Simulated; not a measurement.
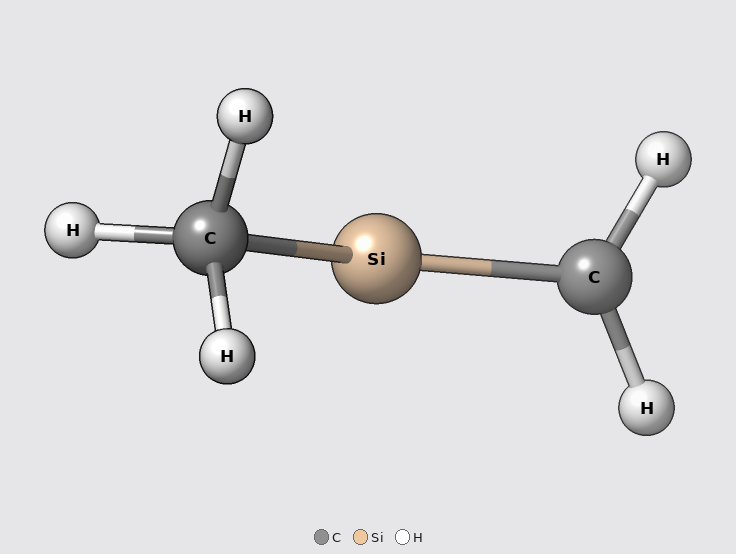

State: charge +1, singlet. The geometry was computed by an optimisation with PBE0-D4/def2-TZVP. No frequency run is at hand to confirm it as a minimum. Properties computed with RKS PBE0-D4/def2-TZVPP.

Computed properties:

The species is C2H5Si(+).
- HOMO energy (Kohn–Sham orbital): −12.91 eV
- LUMO energy (Kohn–Sham orbital): −8.30 eV
- HOMO–LUMO gap: 4.61 eV
- dispersion correction: −8.4 kJ/mol

The PBE0-D4/def2-TZVPP run behind this (8 atoms in its input) took 2 s on 2 threads of Arm Neoverse V2. The host was shared with other jobs. The program was a development build.
